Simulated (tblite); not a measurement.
**GFN2-xTB run of CH7B2NOSi (SMILES BB1OCN1[SiH3])**

We compute a structure relaxation of CH7B2NOSi. Input form: a Python script.

The results are computed with tblite 0.8.0.

35 further runs of the same task are left out: 35 set aside as unsound or not needed.

## 1. The molecule

The species is CH7B2NOSi (13 atoms), meant as a singlet with charge 0. As SMILES, `BB1OCN1[SiH3]`. The shape is that of a PBE0-D4/def2-TZVP optimisation. The run starts from this shape.

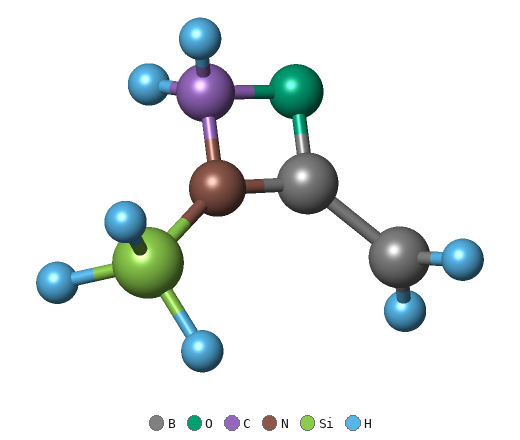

Viewed from a chosen angle; boron grey, oxygen teal, carbon purple, nitrogen brown, silicon green, hydrogen blue.

## 2. A geometry optimisation at GFN2-xTB

Input file molecule.xyz:

```xyz
13
start geometry
B     -0.461100    -0.674900    -2.308900
B      0.083100     0.289300    -1.038200
O      0.692600     1.548400    -1.075500
C      0.744600     1.482300     0.349500
N      0.109900     0.170400     0.391500
Si    -0.336200    -0.897300     1.662200
H      0.245400    -1.486600    -2.834000
H     -1.578100    -0.592400    -2.731800
H      1.776200     1.499000     0.715600
H      0.159600     2.284500     0.810900
H     -0.951600    -2.084600     1.019000
H     -1.310400    -0.261400     2.589800
H      0.846300    -1.311400     2.464700
```

Input file script.py:

```python
"""GFN2-xTB geometry optimisation"""
import json
import numpy as np
from tblite.interface import Calculator
from tblite.interface import symbols_to_numbers
from scipy.optimize import minimize

symbols = list(map(str, np.loadtxt("molecule.xyz", skiprows=2, usecols=0, dtype=str, ndmin=1)))
numbers = np.array(symbols_to_numbers(symbols))
positions = np.loadtxt("molecule.xyz", skiprows=2, usecols=(1, 2, 3), ndmin=2) / 0.5291772

calculator = Calculator("GFN2-xTB", numbers, positions, charge=0, uhf=0)
calculator.set("verbosity", 0)
calculator.set("accuracy", 0.01)
last, frames, energies, grads = [None], [], [], []

def fun(x):
    calculator.update(x.reshape(-1, 3))
    last[0] = calculator.singlepoint(last[0])
    return float(last[0].get('energy')), last[0].get('gradient').ravel()

def show(x):
    e, g = fun(x)
    frames.append(x.reshape(-1, 3).tolist())
    energies.append(e)
    grads.append(g.reshape(-1, 3).tolist())
    print(f"{len(energies) - 1:4d} {e:16.9f} {np.abs(g).max():12.3e} {np.linalg.norm(g):12.3e}")

print("step      energy/Eh       max grad     grad norm")
show(positions.ravel())
opt = minimize(fun, positions.ravel(), jac=True, method="BFGS", callback=show, options={"gtol": 3e-05, "maxiter": 500})
print("converged:", opt.success, "-", opt.message)
fun(opt.x)
res = last[0]
final = opt.x.reshape(-1, 3)
print("final geometry (angstrom)")
for s, p in zip(symbols, final * 0.529177210903):
    print(f"{s:<2} {p[0]:12.6f} {p[1]:12.6f} {p[2]:12.6f}")
print(f"Energy: {res.get('energy') * 2625.4996:.8f} kJ/mol")
eps = np.atleast_2d(res.get("orbital-energies")) * 27.211386
occ = np.atleast_2d(res.get("orbital-occupations"))
filled = occ.sum(axis=0) if eps.shape[0] == 1 else occ[0]
homo = np.nonzero(filled > 0.5)[0].max()
print("  MO   occupation   energy/eV")
for i in range(max(0, homo - 4), min(eps.shape[1], homo + 5)):
    print(f"{i + 1:4d} {filled[i]:10.4f} {eps[0, i]:12.4f}")
mu = res.get("dipole") * 2.541746
print(f"dipole: {np.linalg.norm(mu):.4f} D, components " + " ".join(f"{c:.4f}" for c in mu))
q = res.get("charges")
print("Charges:", " ".join(f"{s}{i + 1}={c:+.4f}" for i, (s, c) in enumerate(zip(symbols, q))))
out = {k: np.asarray(res.get(k)).tolist() for k in ("energy", "gradient", "charges", "dipole", "orbital-energies", "orbital-occupations")}
out.update(symbols=symbols, positions=(positions * 0.529177210903).tolist(), final=final.tolist(), frames=frames, step_energies=energies, grads=grads, success=bool(opt.success))
json.dump(out, open("results.json", "w"))
```

The run is started by

```bash
$ python script.py
```

Log:

```text
step      energy/Eh       max grad     grad norm
   0    -16.935627785    1.860e-02    3.588e-02
   1    -16.936628162    8.795e-03    2.135e-02
   2    -16.937314197    5.588e-03    1.327e-02
   3    -16.937495433    4.524e-03    1.147e-02
   4    -16.937742235    2.908e-03    7.719e-03
   5    -16.937836782    2.202e-03    6.546e-03
   6    -16.937898730    2.246e-03    6.151e-03
   7    -16.937977296    2.111e-03    6.693e-03
   8    -16.938069907    3.856e-03    7.827e-03
   9    -16.938189334    4.803e-03    8.372e-03
  10    -16.938294183    3.955e-03    7.019e-03
  11    -16.938360818    2.412e-03    4.996e-03
  12    -16.938398104    1.274e-03    4.237e-03
  13    -16.938428861    1.484e-03    4.169e-03
  14    -16.938458774    1.413e-03    3.982e-03
  15    -16.938484339    1.602e-03    3.610e-03
[... 36 lines of this table left out ...]
  52    -16.938651074    1.918e-04    3.975e-04
  53    -16.938651305    8.138e-05    2.787e-04
  54    -16.938651429    1.004e-04    2.687e-04
  55    -16.938651575    1.061e-04    2.732e-04
  56    -16.938651724    7.773e-05    2.281e-04
  57    -16.938651809    4.583e-05    1.397e-04
  58    -16.938651837    3.789e-05    9.869e-05
  59    -16.938651852    2.933e-05    8.924e-05
converged: True - Optimization terminated successfully.
final geometry (angstrom)
B     -0.454212    -0.658993    -2.326201
B      0.080408     0.290240    -1.087462
O      0.697072     1.549544    -1.029872
C      0.715630     1.420513     0.366244
N      0.082942     0.124464     0.339881
Si    -0.331045    -0.885764     1.662035
H      0.229950    -1.459840    -2.836413
H     -1.549017    -0.591171    -2.734307
H      1.735373     1.416537     0.769305
H      0.126150     2.200285     0.863061
H     -0.942768    -2.072440     1.069949
H     -1.258767    -0.161917     2.542159
H      0.888583    -1.206158     2.416421
Energy: -44472.42366168 kJ/mol
  MO   occupation   energy/eV
  12     2.0000     -11.7193
  13     2.0000     -11.6559
  14     2.0000     -11.5903
  15     2.0000     -10.6927
  16     2.0000     -10.5782
  17     0.0000      -7.4637
  18     0.0000      -5.1604
  19     0.0000      -4.9437
  20     0.0000      -4.6939
dipole: 1.4006 D, components -0.1038 -0.3744 1.3456
Charges: B1=+0.1772 B2=+0.3130 O3=-0.3728 C4=+0.1750 N5=-0.3644 Si6=+0.4741 H7=-0.0737 H8=-0.0737 H9=+0.0167 H10=+0.0167 H11=-0.1009 H12=-0.0934 H13=-0.0935
```

Run time: 2.5 s. Hardware: 1 thread of Intel Xeon at 2.50GHz (Skylake/Cascade Lake), shared host; peak memory 0.082 GiB.

Steps, from the record of the run:

| step | energy from the first frame kept (eV) | largest force (eV/Å) |
| --- | --- | --- |
| 0 | 0.0000 | 0.9688 |
| 3 | -0.0508 | 0.2778 |
| 6 | -0.0618 | 0.1273 |
| 9 | -0.0697 | 0.2996 |
| 12 | -0.0754 | 0.0902 |
| 15 | -0.0777 | 0.0841 |
| 18 | -0.0796 | 0.0919 |
| 21 | -0.0809 | 0.0598 |
| 24 | -0.0814 | 0.0284 |
| 27 | -0.0816 | 0.0246 |
| 30 | -0.0817 | 0.0254 |
| 33 | -0.0818 | 0.0105 |
| 36 | -0.0819 | 0.0122 |
| 39 | -0.0819 | 0.0189 |
| 42 | -0.0820 | 0.0108 |
| 45 | -0.0821 | 0.0356 |
| 48 | -0.0822 | 0.0179 |
| 51 | -0.0823 | 0.0179 |
| 54 | -0.0823 | 0.0058 |
| 57 | -0.0823 | 0.0033 |
| 59 | -0.0823 | 0.0016 |

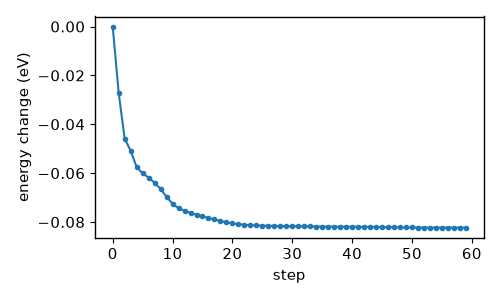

Energy along the run.

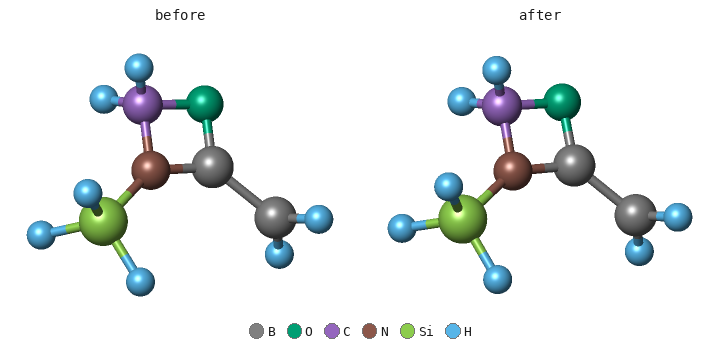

Before and after, at one scale.

After the run. Bond lengths: B1–B2 1.650 Å, B2–O3 1.403 Å, O3–C4 1.402 Å, B2–N5 1.437 Å, C4–N5 1.442 Å, N5–Si6 1.715 Å, B1–H7 1.170 Å, B1–H8 1.170 Å, C4–H9 1.097 Å, C4–H10 1.097 Å, Si6–H11 1.460 Å, Si6–H12 1.469 Å, Si6–H13 1.469 Å. Some angles: B1–B2–O3 133.6°, B1–B2–N5 132.9°, O3–B2–N5 93.6°, B2–O3–C4 87.9°, O3–C4–N5 93.4°, B2–N5–C4 85.1°, B2–N5–Si6 146.5°, C4–N5–Si6 128.4°, B2–B1–H7 122.1°, B2–B1–H8 122.1°.

## 3. Outcome

At GFN2-xTB:

```
               quantity         value
total energy at the end  -16.93865 Eh
          dipole moment        1.40 D
            HOMO energy     -10.58 eV
            LUMO energy      -7.46 eV
          HOMO–LUMO gap       3.11 eV
```

At the final geometry: Bond lengths: B1–B2 1.650 Å, B2–O3 1.403 Å, O3–C4 1.402 Å, B2–N5 1.437 Å, C4–N5 1.442 Å, N5–Si6 1.715 Å, B1–H7 1.170 Å, B1–H8 1.170 Å, C4–H9 1.097 Å, C4–H10 1.097 Å, Si6–H11 1.460 Å, Si6–H12 1.469 Å, Si6–H13 1.469 Å. Some angles: B1–B2–O3 133.6°, B1–B2–N5 132.9°, O3–B2–N5 93.6°, B2–O3–C4 87.9°, O3–C4–N5 93.4°, B2–N5–C4 85.1°, B2–N5–Si6 146.5°, C4–N5–Si6 128.4°, B2–B1–H7 122.1°, B2–B1–H8 122.1°. The optimisation took 59 steps and changed the energy by -0.082 eV.
